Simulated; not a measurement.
# Alloy of ZrS2 and ZrSe2 (8 of 18 S sites exchanged), 27 atoms, part 2 of 2

unnamed code, PAW.

**3. Single point with HSE06**

The input, in.yaml:

```yaml
crystal:
  lattice:
    - [11.039688, -0.000900, 0.000000]
    - [-5.520624, 9.554788, 0.000000]
    - [0.000000, 0.000000, 18.000000]
  atoms:
    - { symbol: Zr, position: [0.002328, 0.001468, 0.502931] }
    - { symbol: Zr, position: [0.997713, 0.331914, 0.502154] }
    - { symbol: Zr, position: [0.997627, 0.665432, 0.501786] }
    - { symbol: Zr, position: [0.332585, 0.001521, 0.502215] }
    - { symbol: Zr, position: [0.333515, 0.330062, 0.501749] }
    - { symbol: Zr, position: [0.334382, 0.668627, 0.502153] }
    - { symbol: Zr, position: [0.667012, 0.000405, 0.502399] }
    - { symbol: Zr, position: [0.667263, 0.334822, 0.501655] }
    - { symbol: Zr, position: [0.667690, 0.665446, 0.501977] }
    - { symbol: S, position: [0.110584, 0.222788, 0.580663] }
    - { symbol: S, position: [0.110852, 0.888048, 0.580292] }
    - { symbol: S, position: [0.446308, 0.221391, 0.581090] }
    - { symbol: S, position: [0.445102, 0.890923, 0.579427] }
    - { symbol: S, position: [0.775674, 0.220714, 0.580272] }
    - { symbol: S, position: [0.777956, 0.556066, 0.580869] }
    - { symbol: S, position: [0.778303, 0.889579, 0.579588] }
    - { symbol: S, position: [0.222069, 0.111253, 0.422236] }
    - { symbol: S, position: [0.554477, 0.443992, 0.422831] }
    - { symbol: S, position: [0.889207, 0.444460, 0.422859] }
    - { symbol: Se, position: [0.111180, 0.555735, 0.591072] }
    - { symbol: Se, position: [0.444231, 0.554737, 0.591164] }
    - { symbol: Se, position: [0.222535, 0.443834, 0.413042] }
    - { symbol: Se, position: [0.221195, 0.777523, 0.412122] }
    - { symbol: Se, position: [0.555631, 0.112859, 0.411226] }
    - { symbol: Se, position: [0.555906, 0.776421, 0.412059] }
    - { symbol: Se, position: [0.889645, 0.111090, 0.411457] }
    - { symbol: Se, position: [0.889440, 0.778861, 0.411587] }
kpoints:
  mp_grid: { grid: [2, 2, 1] }
hamiltonian:
  xc: hse06
scf:
  occupations: { method: fermi_dirac, width: 0.01 }
output:
  forces: true
  eigenvalues: true
  populations: true
  eigenstates: { kpoints: [[0, 0, 0]], e_range: [-4.0, 4.0], localisation: true }
```

The run is started by

```sh
$ dft run in.yaml --threads 4 --pin off --max-ram 61750MiB --runs-dir r --events-out ev --progress --plain --backend cuda --devices 0, --max-vram 37GiB
```

What it wrote:

```text
Pseudopotentials: kind: paw
Functional definition: HSE06
  parameter a = 0.25
  parameter omega = 0.11/bohr
  exchange = pbe_x - a*pbe_x_sr(omega) + a*exact_x_sr(omega)
  correlation = pbe_c
Crystal: 27 atoms, lattice volume = 1898.584 Å³
Basis set: ecut = 420 eV, 37141 PW (Γ), exchange–correlation on 150×150×250 points (8 copies of the dense FFT grid, shifted against one another)
Bands: 178, of which v1, the nominal top of the filled ones, is band 148 counted from 1 (147 counted from 0)
Symmetry: 1 space group operations
Space group: P1 (ITA 1), of the structure as read, at distance tolerance 1.2e-4 Å
k-points: 4
Non-local potential: Zr, projectors of the file, l = 0: 3, l = 1: 2, l = 2: 2, l = 3: 2
Non-local potential: S, projectors of the file, l = 0: 2, l = 1: 2, l = 2: 2
Non-local potential: Se, projectors of the file, l = 0: 2, l = 1: 2, l = 2: 3, l = 3: 1
PAW form: soft (Blöchl's): semilocal exchange-correlation on the pseudo side does not see the compensation charge
PAW frozen core: Zr, regenerated for the run's functional, and the local potential with it (the file was generated under x = pbe(κ = 0.804, μ = 0.2195149727645171), c = pbe(β = 0.06672455060314922))
PAW frozen core: S, regenerated for the run's functional, and the local potential with it (the file was generated under x = pbe(κ = 0.804, μ = 0.2195149727645171), c = pbe(β = 0.06672455060314922))
PAW frozen core: Se, regenerated for the run's functional, and the local potential with it (the file was generated under x = pbe(κ = 0.804, μ = 0.2195149727645171), c = pbe(β = 0.06672455060314922))
PAW one-centre angular grid: Zr, 590 points (default); XC on 64 Gauss nodes
PAW one-centre angular grid: S, 110 points (default); XC on 64 Gauss nodes
PAW one-centre angular grid: Se, 590 points (default); XC on 64 Gauss nodes
Initial density: superposition of atomic densities (neutral atoms: chi_scale 0, normalization atom), corrected by the library's trained network
Initial wavefunctions: pseudopotential atomic-orbital guess
Functional: x = pbe(κ = 0.804, μ = 0.2195149727645171), c = pbe(β = 0.06672455060314922), warm-up for x = pbe(κ = 0.804, μ = 0.2195149727645171) + 0.25 (exact − pbe) at short range (hse, ω = 0.20786987370883472 Å⁻¹), c = pbe(β = 0.06672455060314922); HSE06 as pw.x's `hse` composes it (authors' and Libxc's form: `xc: wpbeh`)
SCF iter   1: F=—  HF=-90467.111896 eV  |F-HF|=—  |Δ(HF+E_count)|=         —  Δρ=1.06e-3  dr2=6.54e-2  ethr=1.77e-3  ⟨swp⟩=7.5  Hψ=2878  notcnv=0
preconditioner: auto → none  [insulator: Δε(μ)=0.684 eV  Ē_g=7.326 eV  σ=0.010 eV  W_gap=1.00  n_scr=250 (ndim 8)  ℏωp=10.2 eV  f_vac=0.643  D(μ)=0.00/eV (n_scr^D=0)]
SCF iter   2: F=—  HF=-90467.141575 eV  |F-HF|=—  |Δ(HF+E_count)|=   2.97e-2  Δρ=1.33e-3  dr2=2.48e-1  ethr=2.21e-5  ⟨swp⟩=7.0  Hψ=2379  notcnv=0  defer=12
SCF iter   3: F=—  HF=-90467.112575 eV  |F-HF|=—  |Δ(HF+E_count)|=   2.90e-2  Δρ=4.78e-4  dr2=2.63e-2  ethr=2.21e-5  ⟨swp⟩=7.8  Hψ=2036  notcnv=0  defer=6
iter 4 solved again at ethr=6.16e-7 eV; its pass at ethr=8.87e-6 eV (dr2=1.82e-3 eV) is discarded
SCF iter   4: F=—  HF=-90467.111502 eV  |F-HF|=—  |Δ(HF+E_count)|=   1.07e-3  Δρ=2.28e-4  dr2=1.80e-3  ethr=6.16e-7  ⟨swp⟩=4.2  Hψ=3215  notcnv=0
SCF iter   5: F=—  HF=-90467.113096 eV  |F-HF|=—  |Δ(HF+E_count)|=   1.59e-3  Δρ=1.15e-4  dr2=2.70e-4  ethr=6.09e-7  ⟨swp⟩=6.0  Hψ=1655  notcnv=0  defer=6
SCF iter   6: F=—  HF=-90467.114348 eV  |F-HF|=—  |Δ(HF+E_count)|=   1.25e-3  Δρ=5.27e-5  dr2=9.01e-5  ethr=9.12e-8  ⟨swp⟩=6.0  Hψ=1636  notcnv=0  defer=2
SCF iter   7: F=-90467.114750 eV  HF=-90467.114730 eV  |F-HF|=1.93e-5  |Δ(HF+E_count)|=   3.82e-4  Δρ=2.11e-5  dr2=1.78e-5  ethr=3.04e-8  ⟨swp⟩=5.2  Hψ=1654  notcnv=0  defer=1
SCF 1 stopped early in 7 iterations: F = -90467.114750 eV  dr2 = 1.78e-5
Initial density: handed on by an earlier stage of this run
Initial wavefunctions: those handed on with the density
Functional: x = pbe(κ = 0.804, μ = 0.2195149727645171) + 0.25 (exact − pbe) at short range (hse, ω = 0.20786987370883472 Å⁻¹), c = pbe(β = 0.06672455060314922); HSE06 as pw.x's `hse` composes it (authors' and Libxc's form: `xc: wpbeh`)
Exchange kernel: α = 0.2500, screened, ω = 0.2079 Å⁻¹, Wigner–Seitz truncation, v(0) = 1044.9249 eV·Å³, q-mesh 2×2×1, nearest image of the exchange supercell L = 18.00 Å, pair-density grid 48×48×80, without the augmentation charges, whose exchange is taken in its separable form by FFT convolution over the k-point mesh (sized by the pseudopotential files, 64×64×125 at the most), smooth part of the [...]
Frozen-core exchange: fock
SCF iter   1: F=—  HF=-90508.281659 eV  |F-HF|=—  |Δ(HF+E_count)|=         —  Δρ=4.95e-3  dr2=1.48e0  ethr=6.03e-8  ⟨swp⟩=14.8  Hψ=4645  notcnv=0
preconditioner: auto → none  [insulator: Δε(μ)=1.560 eV  Ē_g=8.952 eV  σ=0.010 eV  W_gap=1.00  n_scr=250 (ndim 8)  ℏωp=10.2 eV  f_vac=0.643  D(μ)=0.00/eV (n_scr^D=0)]
SCF iter   2: F=—  HF=-90508.162886 eV  |F-HF|=—  |Δ(HF+E_count)|=   1.19e-1  Δρ=4.25e-3  dr2=1.42e0  ethr=6.03e-8  ⟨swp⟩=10.0  Hψ=4160  notcnv=0  defer=3
SCF iter   3: F=—  HF=-90507.885059 eV  |F-HF|=—  |Δ(HF+E_count)|=   2.78e-1  Δρ=1.13e-3  dr2=5.11e-2  ethr=6.03e-8  ⟨swp⟩=9.5  Hψ=3885  notcnv=0  defer=10
SCF iter   4: F=—  HF=-90507.995458 eV  |F-HF|=—  |Δ(HF+E_count)|=   1.10e-1  Δρ=1.04e-3  dr2=4.51e-2  ethr=6.03e-8  ⟨swp⟩=6.5  Hψ=3402  notcnv=0  defer=2
SCF iter   5: F=—  HF=-90507.985874 eV  |F-HF|=—  |Δ(HF+E_count)|=   9.58e-3  Δρ=3.49e-4  dr2=7.32e-3  ethr=6.03e-8  ⟨swp⟩=6.0  Hψ=3044  notcnv=0
SCF iter   6: F=—  HF=-90507.984815 eV  |F-HF|=—  |Δ(HF+E_count)|=   1.06e-3  Δρ=2.26e-4  dr2=9.42e-4  ethr=6.03e-8  ⟨swp⟩=5.0  Hψ=2284  notcnv=0
SCF iter   7: F=—  HF=-90507.987527 eV  |F-HF|=—  |Δ(HF+E_count)|=   2.71e-3  Δρ=1.62e-4  dr2=1.32e-3  ethr=6.03e-8  ⟨swp⟩=6.0  Hψ=2266  notcnv=0
SCF iter   8: F=—  HF=-90507.987305 eV  |F-HF|=—  |Δ(HF+E_count)|=   2.22e-4  Δρ=5.05e-5  dr2=1.52e-4  ethr=6.03e-8  ⟨swp⟩=4.0  Hψ=1611  notcnv=0
SCF iter   9: F=-90507.987278 eV  HF=-90507.987282 eV  |F-HF|=3.54e-6  |Δ(HF+E_count)|=   2.30e-5  Δρ=1.41e-5  dr2=2.92e-5  ethr=4.31e-8  ⟨swp⟩=3.2  Hψ=1461  notcnv=0
SCF 2 stopped early in 9 iterations: F = -90507.987278 eV  dr2 = 2.92e-5
  Residual-converged pass: ⟨swp⟩=5.0  Hψ=2361  notcnv=0  max |occ|·‖R‖ = 6.3e-6 eV (tolerance 6.7e-6 eV)  dr2=2.89e-5  dr2_onsite=2.10e-7  max |Δocc| = 0.0e0
[... from here the SCF cycle lines were not kept, up to the last twenty ...]
hybrid outer 1: dexx = +1.293e-1 eV, tail = 5.04e-4 eV
SCF iter   1: F=—  HF=-90507.988081 eV  |F-HF|=—  |Δ(HF+E_count)|=         —  Δρ=2.48e-5  dr2=8.24e-6  ethr=8.51e-7  ⟨swp⟩=6.8  Hψ=1640  notcnv=0
preconditioner: auto → none  [insulator: Δε(μ)=1.380 eV  Ē_g=8.743 eV  σ=0.010 eV  W_gap=1.00  n_scr=250 (ndim 8)  ℏωp=10.2 eV  f_vac=0.644  D(μ)=0.00/eV (n_scr^D=0)]
SCF iter   2: F=—  HF=-90507.988085 eV  |F-HF|=—  |Δ(HF+E_count)|=   4.33e-6  Δρ=1.37e-5  dr2=2.92e-6  ethr=2.64e-9  ⟨swp⟩=4.0  Hψ=2221  notcnv=0
SCF iter   3: F=—  HF=-90507.988084 eV  |F-HF|=—  |Δ(HF+E_count)|=   5.40e-7  Δρ=3.84e-6  dr2=6.58e-7  ethr=8.37e-10  ⟨swp⟩=3.0  Hψ=1525  notcnv=0
SCF iter   4: F=—  HF=-90507.988088 eV  |F-HF|=—  |Δ(HF+E_count)|=   4.04e-6  Δρ=3.58e-6  dr2=4.33e-7  ethr=6.58e-11  ⟨swp⟩=6.8  Hψ=2789  notcnv=0  defer=3
SCF iter   5: F=—  HF=-90507.988088 eV  |F-HF|=—  |Δ(HF+E_count)|=   4.00e-8  Δρ=1.73e-6  dr2=3.59e-7  ethr=6.58e-11  ⟨swp⟩=4.2  Hψ=1790  notcnv=0
SCF iter   6: F=—  HF=-90507.988088 eV  |F-HF|=—  |Δ(HF+E_count)|=   7.33e-8  Δρ=5.71e-7  dr2=2.01e-8  ethr=6.58e-11  ⟨swp⟩=3.2  Hψ=1513  notcnv=0
SCF iter   7: F=-90507.988088 eV  HF=-90507.988088 eV  |F-HF|=4.47e-9  |Δ(HF+E_count)|=   1.09e-7  Δρ=5.70e-7  dr2=7.78e-9  ethr=6.93e-12 (applied; sched 2.96e-12)  ⟨swp⟩=7.0  Hψ=2272  notcnv=0  defer=3
SCF 3 converged in 7 iterations: F = -90507.988088 eV  dr2 = 7.78e-9
  Residual-converged pass: ⟨swp⟩=2.0  Hψ=1304  notcnv=0  max |occ|·‖R‖ = 1.5e-6 eV (tolerance 1.6e-6 eV)  dr2=7.78e-9  dr2_onsite=4.55e-10  max |Δocc| = 0.0e0
hybrid outer 2: dexx = +5.700e-6 eV, tail = 1.57e-7 eV, Δε = 2.62e-3 eV (about 7.86e-5 eV left of the loop's levels), ΔF = 9.73e-3 eV/Å (tail 1.33e-3)
SCF iter   1: F=—  HF=-90507.988089 eV  |F-HF|=—  |Δ(HF+E_count)|=         —  Δρ=1.08e-6  dr2=1.99e-8  ethr=2.65e-10  ⟨swp⟩=11.5  Hψ=1971  notcnv=0
SCF iter   2: F=-90507.988089 eV  HF=-90507.988089 eV  |F-HF|=2.17e-9  |Δ(HF+E_count)|=   4.76e-9  Δρ=3.14e-7  dr2=3.02e-9  ethr=5.65e-12  ⟨swp⟩=3.0  Hψ=1736  notcnv=0
SCF 4 converged in 2 iterations: F = -90507.988089 eV  dr2 = 3.02e-9
  Residual-converged pass: ⟨swp⟩=2.0  Hψ=1304  notcnv=0  max |occ|·‖R‖ = 2.1e-6 eV (tolerance 2.5e-6 eV)  dr2=3.05e-9  dr2_onsite=1.64e-10  max |Δocc| = 0.0e0
hybrid outer 3: dexx = +3.304e-9 eV, tail = 6.44e-9 eV, Δε = 4.98e-5 eV (about 1.52e-5 eV left of the loop's levels), ΔF = 7.58e-5 eV/Å (tail 2.67e-4)
NSCF: frozen V_eff on 1 k-points
hybrid SCF converged: 3 outer / 18 inner (+7 warm-up), last move |dexx| = 3.30e-9 eV, tail = 6.44e-9 eV
Stability not checked: this state was not tested for a lower state beside it, because the functional holds exact exchange (a hybrid, or Hartree-Fock), whose exchange loop this test does not read (fock_operator; see scf.lower_state_search)
Free energy (F): -90507.988089 eV
Harris-Foulkes:  -90507.988089 eV  (|F-HF|=2.17e-9)
Internal energy: -90507.988089 eV  (E = F + TS)
E sigma→0 (E₀):  -90507.988089 eV
Fermi energy:    -1.003164 eV
--- Per-component energies (eV) ---
  E_band       = -7823.539934
  E_kinetic    = 5009.324189
  E_local      = -155039.140454  (includes V_loc(G=0)·N_el)
  E_nonlocal   = -3803.202782
  E_hartree    = 74525.392641
  E_xc         = -2626.934003
  E_vxc        = -2711.820780  (∫ρ·V_xc dr)
  E_exx        = -943.520947  (= α·E_x^exact, valence–valence)
  E_paw        = -47590.905924  (= ΣΔE_a)
  E_vpaw       = 1557.566546  (= ΣTr[D̂ρ^β])
  E_aug_tail   = -0.004578  (compensation charges beyond the density's cutoff)
  E_ewald      = 39974.051980
  E_core_change = -13.048217  (= ΣΔE_core)
  E_smearing   = -0.000000  (= −TS)
  E_closure    = 0.000005  (closes the sum)
  Σ components = -90507.988089   (vs F -90507.988089, Δ=0.00e0)
--- Forces (eV/Å), atoms counted from 1 ---
  atom   1  Zr    -0.03276326     0.00495598    -0.04359279
  atom   2  Zr     0.02942728     0.00790594    -0.06266588
  atom   3  Zr     0.02972905     0.01277173    -0.06646479
  atom   4  Zr     0.01962622    -0.01619469    -0.06713564
  atom   5  Zr    -0.03702390     0.03799065    -0.03747963
  atom   6  Zr     0.01437767    -0.02443626    -0.07103541
  atom   7  Zr     0.01005021    -0.02080479    -0.07625964
  atom   8  Zr     0.00281937    -0.00988659    -0.06552581
  atom   9  Zr    -0.04360486     0.01529572    -0.05201166
  atom  10  S      0.00091393    -0.03275634     0.08809959
  atom  11  S     -0.01714460     0.00485229     0.10425928
  atom  12  S      0.00215132    -0.00895717     0.09720495
  atom  13  S     -0.00807957     0.02608558     0.10888296
  atom  14  S     -0.00390146    -0.00848605     0.10932517
  atom  15  S      0.00167618     0.00640976     0.10387410
  atom  16  S      0.02109077     0.00317633     0.10136130
  atom  17  S      0.02397072     0.00472758    -0.03305811
  atom  18  S      0.00606128    -0.00493249    -0.04731487
  atom  19  S     -0.00732644     0.00035439    -0.04358208
  atom  20  Se    -0.01207718     0.01035935     0.11143168
  atom  21  Se     0.00676309     0.01652117     0.10116511
  atom  22  Se     0.00575905     0.00787259    -0.05576361
  atom  23  Se    -0.01099295    -0.01412837    -0.04293304
  atom  24  Se    -0.01345481     0.01602593    -0.04756883
  atom  25  Se    -0.00308263    -0.01571769    -0.03468378
  atom  26  Se     0.00068295     0.01104847    -0.03256225
  atom  27  Se     0.01435268    -0.03005620    -0.04631966
  max |Σ_I F_I| component: 3.53e-4 eV/Å
--- Band table (eV) ---
  k-point 0: bands = [... 136 lower levels ..., "-3.0347", "-2.9938", "-2.9580", "-2.9286", "-2.9100", "-2.8661", "-2.8357", "-2.8254", "-2.7335", "-2.7162", "-1.7500", "-1.6881", "-0.1640", "-0.1527", "-0.1029", "-0.0773", "-0.0393", "-0.0315", "0.4143", "0.4203", "1.2939", "1.2985", "1.2999", "1.9297", ... 18 higher levels ...]
  k-point 1: bands = [... 136 lower levels ..., "-3.3042", "-3.2970", "-3.2862", "-3.2613", "-3.2199", "-3.0470", "-2.6204", "-2.5680", "-2.5297", "-2.4855", "-2.4354", "-2.1703", "-0.3082", "0.3520", "0.3966", "0.5498", "0.5616", "0.6058", "0.6373", "0.8202", "0.8281", "1.1161", "1.1328", "1.2221", ... 18 higher levels ...]
  k-point 2: bands = [... 136 lower levels ..., "-3.3438", "-3.2996", "-3.2797", "-3.2314", "-3.1938", "-2.9202", "-2.6565", "-2.6049", "-2.4609", "-2.4476", "-2.3880", "-2.3488", "-0.3062", "0.3527", "0.3768", "0.5613", "0.5851", "0.6058", "0.6207", "0.8173", "0.8337", "1.1172", "1.1253", "1.2271", ... 18 higher levels ...]
  k-point 3: bands = [... 136 lower levels ..., "-3.3898", "-3.2888", "-3.2753", "-3.2068", "-3.1946", "-2.9314", "-2.6423", "-2.6055", "-2.4980", "-2.4658", "-2.4186", "-2.2294", "-0.3071", "0.3615", "0.3772", "0.5381", "0.5436", "0.6389", "0.6509", "0.8121", "0.8364", "1.1169", "1.1294", "1.2035", ... 18 higher levels ...]
--- Löwdin populations: 27 sites ---
  site symbol       q [e]
     0     Zr     11.0923
     1     Zr     11.1068
     2     Zr     11.1167
     3     Zr     11.0937
     4     Zr     11.0876
     5     Zr     11.1402
     6     Zr     11.1067
     7     Zr     11.0761
     8     Zr     11.1116
     9      S      6.3965
    10      S      6.3955
    11      S      6.3940
    12      S      6.3879
    13      S      6.3914
    14      S      6.3859
    15      S      6.3992
    16      S      6.3775
    17      S      6.3865
    18      S      6.3850
    19     Se     16.3517
    20     Se     16.3577
    21     Se     16.3495
    22     Se     16.3445
    23     Se     16.3521
    24     Se     16.3393
    25     Se     16.3417
    26     Se     16.3424
  spilling = 0.004696 (of n_electrons = 296.000000)
```

It took 86 s on 1 × NVIDIA H100 80GB HBM3 with 4 threads of AMD EPYC 7R13, shared host; peak host memory 4.8 GiB.

At a 2×2×1 mesh the filled levels end at -1.688 eV and the empty ones begin at -0.308 eV, a spacing of 1.38 eV.

The largest force by HSE06 is 0.11 eV/Å, on Se20: the geometry is not this level's minimum.

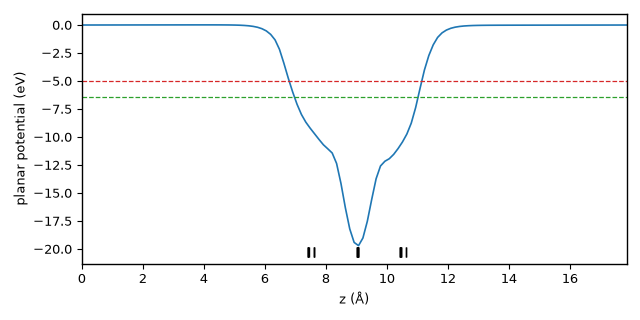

Planar mean of the electrostatic potential energy along c, from the vacuum level; ticks mark the atoms, dashed lines the top filled and lowest empty levels.

The top filled level lies 6.42 eV and the lowest empty level 5.04 eV below the vacuum level.

**4. What came out**

This closing draws on all 2 parts. Changes of volume or cell count from the first structure of part 1.

```
             level        time  k points  top filled to lowest empty (eV)  top filled below vacuum (eV)
PBEsol, relaxation  28 s (GPU)     3×3×1                             0.64                          5.87
             HSE06  86 s (GPU)     2×2×1                             1.38                          6.42
```

```
     quantity                                                                          value
   relaxation                                               5 recorded steps, 0.90 eV gained
largest shift                                                                  0.14 Å (Se20)
 relaxed cell  a = 11.040 Å, b = 11.035 Å, c = 18.000 Å, α = 90.00°, β = 90.00°, γ = 120.02°
```

**Reading.** Relaxation gains 0.90 eV, with shifts up to 0.14 Å (Se20), while the volume changes by -0.0 %. Rows on different k points differ by sampling as well as by level. No spin–orbit coupling is included; with elements this heavy it would shift the edges.
